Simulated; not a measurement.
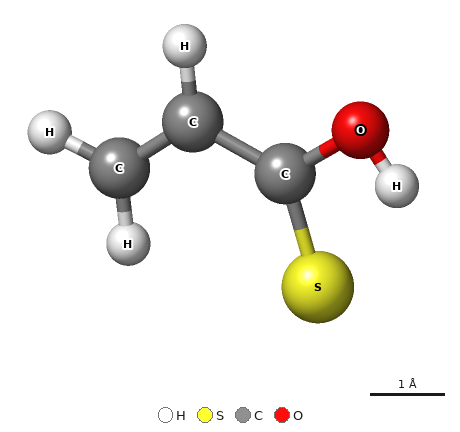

Starting structure of C₃H₄OS (started from a transition state, displaced along its imaginary mode). Style: ball-and-stick. Shown at a tilt.

All numbers below come from RKS PBE0-D4/def2-TZVP.

Input
```yaml
crystal:
  periodic: [false, false, false]
  atoms:
    - {symbol: H, position_ang: [-0.900421, -0.862597, -2.143907]}
    - {symbol: S, position_ang: [0.431460, -1.765052, -0.996665]}
    - {symbol: C, position_ang: [-0.302158, -0.309564, -0.738986]}
    - {symbol: C, position_ang: [-0.151627, 0.635677, 0.364043]}
    - {symbol: C, position_ang: [0.690906, 0.355992, 1.361723]}
    - {symbol: O, position_ang: [-1.133870, -0.072271, -1.759123]}
    - {symbol: H, position_ang: [-0.727950, 1.556655, 0.359760]}
    - {symbol: H, position_ang: [0.832708, 1.029309, 2.198848]}
    - {symbol: H, position_ang: [1.261149, -0.568050, 1.354209]}
basis:
  gaussian: {orbitals: def2-TZVP}
hamiltonian: {xc: pbe0, dispersion: d4}
relax: {f_tol: 0.005, max_steps: 200}
```

Question: Where does the relaxation end?

Answer: After 6 accepted moves (8 points after the start) the energy has fallen by 16.3 kcal/mol. The largest force component goes from 4.6 to 0.0017 eV/Å. The line search rejected the trial steps at points 3, 6 of the run, counted from 0. H1 moves most after the best rigid fit: 0.38 Å. By element the largest moves are H 0.38 Å, S 0.17 Å, O 0.14 Å, C 0.13 Å. Near-neighbour distances that change, for instance: H1–S2 1.976 → 2.531 Å, H1–O6 0.909 → 0.969 Å, S2–C3 1.650 → 1.633 Å, C4–C5 1.335 → 1.328 Å. Among the angles between lasting bonds that change: H1–O6–C3 90.5° → 106.9°, S2–C3–O6 108.3° → 122.4°, C4–C3–O6 121.7° → 110.5°.

The structure at the end:

```xyz
9

H    -1.1600   -0.6609   -2.3435
S     0.5477   -1.8475   -0.9012
C    -0.2349   -0.4229   -0.7439
C    -0.1033    0.5412    0.3480
C     0.7028    0.3662    1.3891
O    -1.1136    0.0128   -1.6486
H    -0.7186    1.4308    0.2557
H     0.7679    1.1078    2.1756
H     1.3123   -0.5275    1.4689
```

After the run, drawn alike:

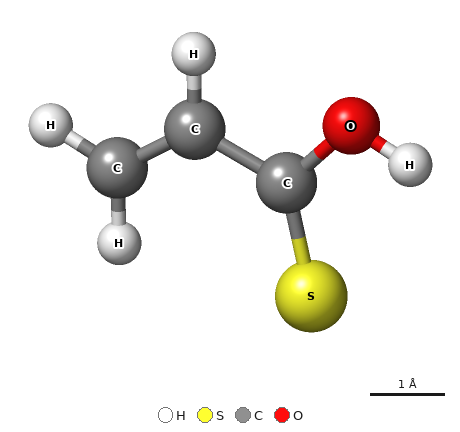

The PBE0-D4/def2-TZVP run behind this (9 atoms in its input) needed 14 s (wall time) on 4 threads (processor not recorded). The program was a development build.
